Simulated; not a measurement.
# Polarity and tunnelling in TaN/SiC/NbB2, part 2 of 7

Wanted: the change of resistance of TaN/SiC/NbB2 with the barrier's polarity. The lower electrode is TaN rock salt(111), the upper one NbB2 AlB2(0001); the barrier is SiC wurtzite(0001) (whole bilayers). In the first transport cell, after relaxation, the nearest pair of electrode and barrier is Ta–C at 2.15 Å, along the normal, at the lower face and Nb–C at 2.67 Å, along the normal, at the upper one. All share a net of side 3.125 Å, which strains the lower electrode by +0.0 %, the upper one by +0.5 % and the barrier by +1.1 %, against typed lattice constants near PBE's. The first steps treat the bulk electrodes alone.

PBE DFT, plane waves, PAW files (the session's first sound run).

So far: The starting structure; Layer spacing of the electrode, 6 atoms, electrode TaN rock salt(111).

## 3. Layer spacing of the electrode, 3 atoms, electrode NbB2 AlB2(0001)

System of this step: NbB2. Symmetry: P6/mmm, No. 191, hexagonal system. The conventional cell has a = 3.125 Å, b = 3.125 Å, c = 3.309 Å, α = 90.00°, β = 90.00°, γ = 120.00°. Nearest to Nb lie 12 B at 2.45 Å. B has 3 B at 1.80 Å and 6 Nb at 2.45 Å nearest. Farther neighbours are not listed.

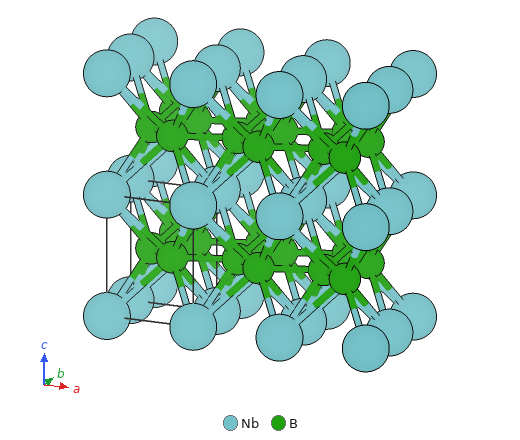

The cell of this step (niobium teal, boron green). 3×2×2 cells are drawn. Some periodic images of atoms are drawn too.

The electrode is held to the junction's net and relaxed along the normal; its spacing is used for the ideal lead layers.

Contents of input.yaml:

```yaml
crystal:
  lattice:
    - [3.125, 0.0, 0.0]
    - [-1.5625, 2.7063293868, 0.0]
    - [0.0, 0.0, 3.3087909968]
  atoms:
    - { symbol: Nb, position: [0.0, 0.0, 0.0] }
    - { symbol: B, position: [0.3333333333, 0.6666666667, 0.5] }
    - { symbol: B, position: [0.6666666667, 0.3333333333, 0.5] }
kpoints:
  mp_grid: { grid: [12, 12, 9] }
scf:
  occupations: { method: fermi_dirac, width: 0.1 }
  max_iter: 150
hamiltonian:
  xc: pbe
relax:
  f_tol: 0.01
  max_steps: 40
  cell: { fix: [a, b, angles] }
```

On the command line:

```sh
$ dft run input.yaml --threads 4 --pin off --max-ram 10240MiB --backend cpu --events-out ev --progress --plain --runs-dir out
```

Numbers of over 12 decimals in the logs are rounded to 6 here.

The program printed:

```text
[...]
Crystal: 3 atoms, lattice volume = 27.983 Å³
Basis set: ecut = 420 eV, 551 PW (Γ), exchange–correlation on 48×48×48 points (8 copies of the dense FFT grid, shifted against one another)
Bands: 14, of which v1, the nominal top of the filled ones, is band 10 counted from 1 (9 counted from 0)
Symmetry: 24 space group operations
[...]
k-points: 95 of 1296
[...]
SCF iter   1: F=—  HF=-4866.321170 eV  |F-HF|=—  |Δ(HF+E_count)|=         —  Δρ=1.41e-3  dr2=3.05e-4  ethr=1.77e-3  ⟨swp⟩=5.1  Hψ=7066  notcnv=0
[...]
SCF iter   6: F=-4866.320981 eV  HF=-4866.320981 eV  |F-HF|=6.76e-9  |Δ(HF+E_count)|=   5.21e-8  Δρ=8.81e-6  dr2=9.89e-9  ethr=5.26e-10  ⟨swp⟩=4.0  Hψ=3885  notcnv=0
SCF 1 converged in 6 iterations: F = -4866.320981 eV  dr2 = 9.89e-9
[...]
relax step   1: F+E_penalty+E_count = -4866.32098126 eV  Δ(F+E_penalty+E_count) = +0.000e0 eV  max|allowed force component| = 3.146e-16 eV/Å  Δτ_max = 0.0000 Å  P = -1.489 GPa  Ω = 27.983 Å³  fix = [a, b, alpha, beta, gamma]  reactions: a -2.739, b -2.739 GPa  (6 SCF iters, dr2 threshold 1.00e-7 eV, accepted)
Crystal: 3 atoms, lattice volume = 28.070 Å³
[...]
SCF iter   6: F=-4866.321053 eV  HF=-4866.321053 eV  |F-HF|=1.82e-12  |Δ(HF+E_count)|=  3.27e-11  Δρ=1.33e-7  dr2=3.60e-12  ethr=1.00e-12  ⟨swp⟩=1.0  Hψ=3625  notcnv=0
SCF 2 converged in 6 iterations: F = -4866.321053 eV  dr2 = 3.60e-12
relax step   2: F+E_penalty+E_count = -4866.32105287 eV  Δ(F+E_penalty+E_count) = -7.161e-5 eV  max|allowed force component| = 4.533e-16 eV/Å  Δτ_max = 0.0000 Å  P = -2.314 GPa  Ω = 28.070 Å³  energy of the carried Pulay correction = -1.077e-4 eV  fix = [a, b, alpha, beta, gamma]  reactions: a -3.296, b -3.296 GPa  (6 SCF iters, dr2 threshold 3.00e-7 eV, accepted)
Crystal: 3 atoms, lattice volume = 28.048 Å³
[...]
SCF iter   6: F=-4866.321105 eV  HF=-4866.321105 eV  |F-HF|=1.82e-12  |Δ(HF+E_count)|=    0.00e0  Δρ=3.45e-8  dr2=2.33e-13  ethr=1.00e-12  ⟨swp⟩=1.0  Hψ=3040  notcnv=0
SCF 3 converged in 6 iterations: F = -4866.321105 eV  dr2 = 2.33e-13
relax step   3: F+E_penalty+E_count = -4866.32110505 eV  Δ(F+E_penalty+E_count) = -5.218e-5 eV  max|allowed force component| = 3.331e-16 eV/Å  Δτ_max = 0.0000 Å  P = -2.103 GPa  Ω = 28.048 Å³  energy of the carried Pulay correction = -8.008e-5 eV  fix = [a, b, alpha, beta, gamma]  reactions: a -3.154, b -3.154 GPa  (6 SCF iters, dr2 threshold 3.00e-7 eV, accepted)
[...]
SCF iter   7: F=-4866.321197 eV  HF=-4866.321197 eV  |F-HF|=0.00e0  |Δ(HF+E_count)|=  9.09e-13  Δρ=5.39e-10  dr2=1.45e-16  ethr=1.00e-12  ⟨swp⟩=2.0  Hψ=3546  notcnv=0
SCF 4 converged in 7 iterations: F = -4866.321197 eV  dr2 = 1.45e-16
relax step   4: F+E_penalty+E_count = -4866.32119659 eV  Δ(F+E_penalty+E_count) = -9.154e-5 eV  max|allowed force component| = 3.824e-16 eV/Å  Δτ_max = 0.0000 Å  P = -2.100 GPa  Ω = 28.048 Å³  fix = [a, b, alpha, beta, gamma]  reactions: a -3.152, b -3.152 GPa  stress off target by 4.45e-3 GPa on what of the cell is left free  SCF on the basis re-selected at this cell (its energy is not comparable with the rows above)  (7 SCF iters)
basis re-selected at this cell: Δ(F+E_penalty+E_count) = -9.154e-5 eV, ΔP = +0.004 GPa vs the last step (what re-selecting the basis moved, of the pressure what is left beyond the Pulay correction that the steps carried, after the strain that the cell walked since its last selection, with what the two solves' SCF thresholds leave and, on support functions, any second-order correction that the steps lacked; it is no m [...]
SCF converged after 7 iterations
Free energy (F): -4866.321197 eV
[...]
Internal energy: -4866.287139 eV  (E = F + TS)
E sigma→0 (E₀):  -4866.304168 eV
Entropy (-TS):   -0.034058 eV (-11.353 meV/atom)
Fermi energy:    18.214053 eV
[...]
--- Stress (GPa, compression-positive) ---
       -3.151619       0.000000       0.000000
       -0.000000      -3.151619      -0.000000
        0.000000      -0.000000       0.004452
  P = ⅓ Tr σ = -2.0996 GPa (-20.996 kbar)
--- Relaxed structure (3 steps of the walk, 3 accepted, 1 SCFs on fresh bases) ---
[...]
cell:  # Å, volume = 28.0481 Å³
    - [3.125000, 0, 0]
    - [-1.562500, 2.706329, 0]
    - [0, 0, 3.316449]
  atoms:
    - { symbol: Nb, position: [0, 0, 0] }
    - { symbol: B, position: [0.333333, 0.666667, 0.500000] }
    - { symbol: B, position: [0.666667, 0.333333, 0.500000] }
```

Run time: 2 s. Hardware: 4 threads of Arm Neoverse V2, shared host; peak memory 0.35 GiB; 6.5 s of CPU time.

The steps of the relaxation:

```
step  energy less that of the first step (eV)  largest force component (eV/Å)  pressure (GPa)  volume (Å³)
   1                                   0.0000                          0.0000           -1.49        27.98
   2                                  -0.0001                          0.0000           -2.31        28.07
   3                                  -0.0001                          0.0000           -2.10        28.05
  4*                                  -0.0002                          0.0000           -2.10        28.05
```

Relaxation steps marked * repeat the geometry before them on a plane-wave basis chosen anew for their cell, so energy and pressure can jump there.

The run keeps the 24 symmetry operations that it works with, so distortions that break them were not tested.

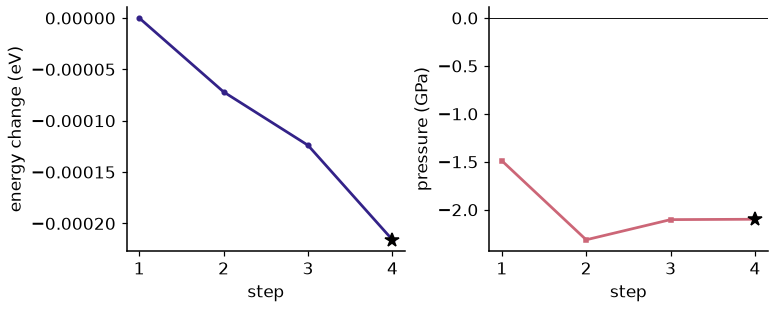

Energy and pressure along the relaxation. Stars mark steps on a basis chosen anew.

```
conventional cell, symmetrised  before  after  change
                         a (Å)   3.125  3.125  -0.0 %
                         b (Å)   3.125  3.125  -0.0 %
                         c (Å)   3.309  3.316  +0.2 %
              volume (Å³/atom)    9.33   9.35  +0.2 %
```

The relaxed structure:

```xyz
3
Lattice="3.1250 0.0000 0.0000 -1.5625 2.7063 0.0000 0.0000 0.0000 3.3164" Properties=species:S:1:pos:R:3 pbc="T T T"
Nb    0.0000    0.0000    0.0000
B     0.0000    1.8042    1.6582
B     1.5625    0.9021    1.6582
```

Numbers from this step:

| Property | Result |
| --- | --- |
| free energy | -4866.3212 eV |
| Fermi energy | 18.21 eV |
| pressure | -2.100 GPa |

The cell grew by 0.2 % in volume.

## 4. Relaxation, polarity C face on the lower electrode

System of this step: TaN/SiC/NbB2. The cell holds 18 atoms: 2 N, 2 Ta, 4 C, 4 Si, 2 Nb and 4 B. Its edges and angles: a = 3.125 Å, b = 3.125 Å, c = 37.606 Å, α = 90.0°, β = 90.0°, γ = 120.0°. Vacuum lies along c.

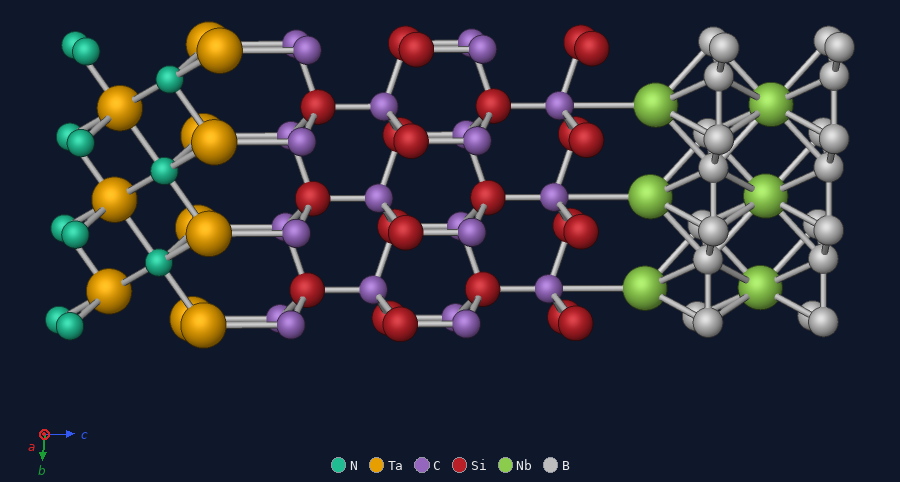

The cell of this step (nitrogen teal, tantalum orange, carbon purple, silicon red, niobium green, boron light grey). Bonds to atoms that aren't drawn are left out. 1×3×1 cells are drawn. Some periodic images of atoms are drawn too.

Tunnelling depends exponentially on distance, so the interfaces are relaxed first. A short slab in vacuum serves: only the barrier and the layers next to it are taken over, and later cells can add or drop layers in the barrier's middle. The dipole correction removes the field that unlike faces would set up across the vacuum.

Contents of input.yaml:

```yaml
crystal:
  lattice:
    - [3.125, 0.0, 0.0]
    - [-1.5625, 2.7063293868, 0.0]
    - [0.0, 0.0, 37.6059516114]
  atoms:
    - { symbol: "N", position: [0.0, 0.0, 0.2127322846] }
    - { symbol: Ta, position: [0.33333333, 0.66666667, 0.246664728] }
    - { symbol: "N", position: [0.66666667, 0.33333333, 0.2805971715] }
    - { symbol: Ta, position: [0.0, 0.0, 0.3145296149] }
    - { symbol: C, position: [0.0, 0.0, 0.3812743692] }
    - { symbol: Si, position: [0.33333333, 0.66666667, 0.3977256353] }
    - { symbol: C, position: [0.33333333, 0.66666667, 0.4481494349] }
    - { symbol: Si, position: [0.0, 0.0, 0.4646007011] }
    - { symbol: C, position: [0.0, 0.0, 0.5150245006] }
    - { symbol: Si, position: [0.33333333, 0.66666667, 0.5314757668] }
    - { symbol: C, position: [0.33333333, 0.66666667, 0.5818995663] }
    - { symbol: Si, position: [0.0, 0.0, 0.5983508325] }
    - { symbol: Nb, position: [0.33333333, 0.66666667, 0.6552889652] }
    - { symbol: B, position: [0.66666667, 0.33333333, 0.6992818819] }
    - { symbol: B, position: [0.0, 0.0, 0.6992818819] }
    - { symbol: Nb, position: [0.33333333, 0.66666667, 0.7432747987] }
    - { symbol: B, position: [0.66666667, 0.33333333, 0.7872677154] }
    - { symbol: B, position: [0.0, 0.0, 0.7872677154] }
kpoints:
  mp_grid: { grid: [8, 8, 1] }
scf:
  occupations: { method: fermi_dirac, width: 0.1 }
  max_iter: 150
hamiltonian:
  xc: pbe
efield:
  axis: 3
  dipole_correction: true
relax:
  f_tol: 0.04
  max_steps: 90
output:
  forces: true
```

The program printed:

```text
[...]
Crystal: 18 atoms, lattice volume = 318.044 Å³
Basis set: ecut = 420 eV, 6161 PW (Γ), exchange–correlation on 48×48×512 points (8 copies of the dense FFT grid, shifted against one another)
Bands: 71, of which v1, the nominal top of the filled ones, is band 53 counted from 1 (52 counted from 0)
Symmetry: 6 space group operations
[...]
k-points: 10 of 64 (time reversal used)
[...]
SCF iter   1: F=—  HF=-33912.369567 eV  |F-HF|=—  |Δ(HF+E_count)|=         —  Δρ=6.16e-3  dr2=1.88e0  ethr=1.77e-3  p=0.078 e·Å  D=4.41e-2 V/Å  ΔV_dip=-1.66 eV  dr2_dipole=3.11e-2  V_vac-E_F(+/−)=5.67/7.33 eV  ⟨swp⟩=8.1  Hψ=3847  notcnv=0  defer=15
efield: sawtooth ramp at fractional position 0.9500 (placed from the atoms, in the widest stretch of the axis that holds none; the zero of the levels goes with the place), width 0.1000; the density the first Hamiltonian is built on has a dipole p = 0.078 e·Å; the dipole correction subtracts the counter field D = 4.41e-2 V/Å, which shifts the + side's vacuum level by -1.66 eV against the − side's; the planar-averaged density in the ramp window peaks in size at 7.1e-5 e/Å³
[...]
SCF iter   2: F=—  HF=-33912.283744 eV  |F-HF|=—  |Δ(HF+E_count)|=   8.58e-2  Δρ=5.07e-3  dr2=4.20e-1  ethr=1.77e-3  p=0.068 e·Å  D=3.87e-2 V/Å  ΔV_dip=-1.46 eV  dr2_dipole=7.59e-3  V_vac-E_F(+/−)=6.29/7.74 eV  ⟨swp⟩=2.8  Hψ=1018  notcnv=0  defer=40
[...]
SCF iter   7: F=-33912.247189 eV  HF=-33912.247220 eV  |F-HF|=3.12e-5  |Δ(HF+E_count)|=   4.05e-6  Δρ=3.25e-5  dr2=2.45e-5  ethr=3.77e-8  p=0.067 e·Å  D=3.80e-2 V/Å  ΔV_dip=-1.43 eV  dr2_dipole=1.12e-5  V_vac-E_F(+/−)=6.20/7.63 eV  ⟨swp⟩=3.9  Hψ=2985  notcnv=0
SCF 1 converged in 7 iterations: F = -33912.247189 eV  dr2 = 2.45e-5
[...]
relax step   1: F+E_penalty+E_count = -33912.24718899 eV  Δ(F+E_penalty+E_count) = +0.000e0 eV  max|allowed force component| = 5.012e0 eV/Å  Δτ_max = 0.0000 Å  (7 SCF iters, dr2 threshold 4.00e-5 eV, accepted)
[...]
SCF iter   1: F=—  HF=-33913.796344 eV  |F-HF|=—  |Δ(HF+E_count)|=         —  Δρ=1.40e-2  dr2=4.19e0  ethr=3.10e-3  p=0.067 e·Å  D=3.80e-2 V/Å  ΔV_dip=-1.43 eV  dr2_dipole=3.73e0  V_vac-E_F(+/−)=6.10/7.53 eV  ⟨swp⟩=5.7  Hψ=1945  notcnv=0  defer=31
efield: sawtooth ramp at fractional position 0.9500 (handed on by an earlier solve), width 0.1000; the density the first Hamiltonian is built on has a dipole p = 0.067 e·Å; the dipole correction subtracts the counter field D = 3.80e-2 V/Å, which shifts the + side's vacuum level by -1.43 eV against the − side's; the planar-averaged density in the ramp window peaks in size at 4.5e-6 e/Å³
[...]
SCF iter   2: F=—  HF=-33913.841271 eV  |F-HF|=—  |Δ(HF+E_count)|=   4.49e-2  Δρ=1.78e-2  dr2=4.38e0  ethr=3.10e-3  p=-0.068 e·Å  D=-3.85e-2 V/Å  ΔV_dip=1.45 eV  dr2_dipole=2.06e0  V_vac-E_F(+/−)=6.24/4.80 eV  ⟨swp⟩=4.1  Hψ=1503  notcnv=0  defer=27
[...]
SCF iter   7: F=-33913.511287 eV  HF=-33913.511316 eV  |F-HF|=2.96e-5  |Δ(HF+E_count)|=   3.20e-6  Δρ=4.86e-5  dr2=2.47e-5  ethr=9.43e-8  p=-0.015 e·Å  D=-8.70e-3 V/Å  ΔV_dip=0.33 eV  dr2_dipole=8.26e-6  V_vac-E_F(+/−)=6.23/5.90 eV  ⟨swp⟩=4.1  Hψ=2727  notcnv=0
SCF 2 converged in 7 iterations: F = -33913.511287 eV  dr2 = 2.47e-5
relax step   2: F+E_penalty+E_count = -33913.51128686 eV  Δ(F+E_penalty+E_count) = -1.264e0 eV  max|allowed force component| = 1.324e0 eV/Å  Δτ_max = 0.1945 Å  (7 SCF iters, dr2 threshold 1.00e-4 eV, accepted)
[...]
SCF iter   7: F=-33913.820854 eV  HF=-33913.820867 eV  |F-HF|=1.30e-5  |Δ(HF+E_count)|=   2.61e-5  Δρ=3.60e-5  dr2=1.53e-5  ethr=9.43e-8  p=-0.032 e·Å  D=-1.82e-2 V/Å  ΔV_dip=0.68 eV  dr2_dipole=3.20e-7  V_vac-E_F(+/−)=6.23/5.55 eV  ⟨swp⟩=4.0  Hψ=3036  notcnv=0
SCF 3 converged in 7 iterations: F = -33913.820854 eV  dr2 = 1.53e-5
relax step   3: F+E_penalty+E_count = -33913.82085445 eV  Δ(F+E_penalty+E_count) = -3.096e-1 eV  max|allowed force component| = 4.815e-1 eV/Å  Δτ_max = 0.1945 Å  (7 SCF iters, dr2 threshold 1.00e-4 eV, accepted)
[...]
relax step   4: F+E_penalty+E_count = -33913.90198298 eV  Δ(F+E_penalty+E_count) = -8.113e-2 eV  max|allowed force component| = 2.438e-1 eV/Å  Δτ_max = 0.1933 Å  (8 SCF iters, dr2 threshold 1.62e-5 eV, accepted)
[...]
relax step   5: F+E_penalty+E_count = -33913.90761711 eV  Δ(F+E_penalty+E_count) = -5.634e-3 eV  max|allowed force component| = 1.217e-1 eV/Å  Δτ_max = 0.0341 Å  (6 SCF iters, dr2 threshold 7.86e-6 eV, accepted)
[...]
relax step   6: F+E_penalty+E_count = -33913.90865307 eV  Δ(F+E_penalty+E_count) = -1.036e-3 eV  max|allowed force component| = 2.384e-2 eV/Å  Δτ_max = 0.0099 Å  (5 SCF iters, dr2 threshold 3.69e-6 eV, accepted)
[...]
SCF iter   4: F=-33913.908655 eV  HF=-33913.908655 eV  |F-HF|=2.96e-8  |Δ(HF+E_count)|=   2.78e-8  Δρ=1.16e-6  dr2=3.63e-8  ethr=9.43e-11  p=-0.026 e·Å  D=-1.50e-2 V/Å  ΔV_dip=0.56 eV  dr2_dipole=9.27e-9  V_vac-E_F(+/−)=6.23/5.67 eV  ⟨swp⟩=5.0  Hψ=2436  notcnv=0
SCF 7 converged in 4 iterations: F = -33913.908655 eV  dr2 = 3.63e-8
relax step   7: F+E_penalty+E_count = -33913.90865471 eV  Δ(F+E_penalty+E_count) = -1.632e-6 eV  max|allowed force component| = 2.240e-2 eV/Å  Δτ_max = 0.0000 Å  (4 SCF iters, accepted)
SCF converged after 4 iterations
Free energy (F): -33913.908655 eV
[...]
Internal energy: -33913.768306 eV  (E = F + TS)
E sigma→0 (E₀):  -33913.838480 eV
Entropy (-TS):   -0.140349 eV (-7.797 meV/atom)
Fermi energy:    6.175277 eV
Dipole field:    D = -0.014877 V/Å  (p = -0.026148 e·Å, saw-weighted, corrected)
Work function:   Φ+ = 6.2309 eV   Φ− = 5.6715 eV
Levels:          The Fermi level and band energies are counted from a zero that moves with the ramp; work functions are not
[...]
--- Forces (eV/Å), atoms counted from 1 ---
  atom   1  N      0.00000000     0.00000000    -0.01179603
  atom   2  Ta     0.00000000     0.00000000     0.01015059
  atom   3  N     -0.00000000    -0.00000000     0.00286577
  atom   4  Ta     0.00000000     0.00000000    -0.01295356
  atom   5  C      0.00000000    -0.00000000     0.00855555
  atom   6  Si     0.00000000     0.00000000    -0.01302033
  atom   7  C      0.00000000     0.00000000     0.01453760
  atom   8  Si     0.00000000    -0.00000000    -0.01420351
  atom   9  C      0.00000000    -0.00000000     0.01765201
  atom  10  Si     0.00000000     0.00000000    -0.02149556
  atom  11  C      0.00000000     0.00000000     0.02240270
  atom  12  Si     0.00000000    -0.00000000    -0.00253127
  atom  13  Nb     0.00000000    -0.00000000    -0.00212456
  atom  14  B     -0.00000000    -0.00000000    -0.00003215
  atom  15  B      0.00000000     0.00000000    -0.00034333
  atom  16  Nb     0.00000000     0.00000000     0.00251133
  atom  17  B      0.00000000    -0.00000000    -0.00015151
  atom  18  B      0.00000000     0.00000000     0.00005254
  max |Σ_I F_I| component: 7.63e-5 eV/Å
--- Relaxed structure (7 steps of the walk, 7 accepted, 0 SCFs on fresh bases) ---
  F+E_penalty+E_count = -33913.90865471 eV   max|allowed force component| = 2.240e-2 eV/Å
  atoms:
    - { symbol: N, position: [4.607905710581072e-18, 2.2501434069522714e-17, 0.228492] }
    - { symbol: Ta, position: [0.333333, 0.666667, 0.252722] }
    - { symbol: N, position: [0.666667, 0.333333, 0.288204] }
    - { symbol: Ta, position: [-4.368226910949254e-18, 2.2501434069520507e-17, 0.323571] }
    - { symbol: C, position: [-1.702461074609349e-17, 2.2501434069520877e-17, 0.380843] }
    - { symbol: Si, position: [0.333333, 0.666667, 0.395293] }
    - { symbol: C, position: [0.333333, 0.666667, 0.447425] }
    - { symbol: Si, position: [-1.8951883970781834e-17, 2.250143406952086e-17, 0.462726] }
    - { symbol: C, position: [-1.7060560893524743e-17, 2.250143406952086e-17, 0.514566] }
    - { symbol: Si, position: [0.333333, 0.666667, 0.529918] }
    - { symbol: C, position: [0.333333, 0.666667, 0.581608] }
    - { symbol: Si, position: [-1.751315771864431e-17, 2.250143406952085e-17, 0.597553] }
    - { symbol: Nb, position: [0.333333, 0.666667, 0.652669] }
    - { symbol: B, position: [0.666667, 0.333333, 0.694255] }
    - { symbol: B, position: [-2.3139856015902845e-17, 2.250143406952085e-17, 0.694273] }
    - { symbol: Nb, position: [0.333333, 0.666667, 0.737758] }
    - { symbol: B, position: [0.666667, 0.333333, 0.781414] }
    - { symbol: B, position: [-2.4292423457273973e-17, 2.250143406952086e-17, 0.781396] }
```

The job ended after 28 s (4 threads; peak memory 0.93 GiB; 1.8 min of CPU time).

(Continued in part 3 of 7.)

[Logs are printed without paths, hosts, clocks, repeated set-up lines and the standing remarks that a program may print on its own settings, such as how far it seeks lower states.]

[Hosts, paths, dates, database ids (printed as entryN), source tags and the programs' standing remarks are cut or masked in the printed files.]
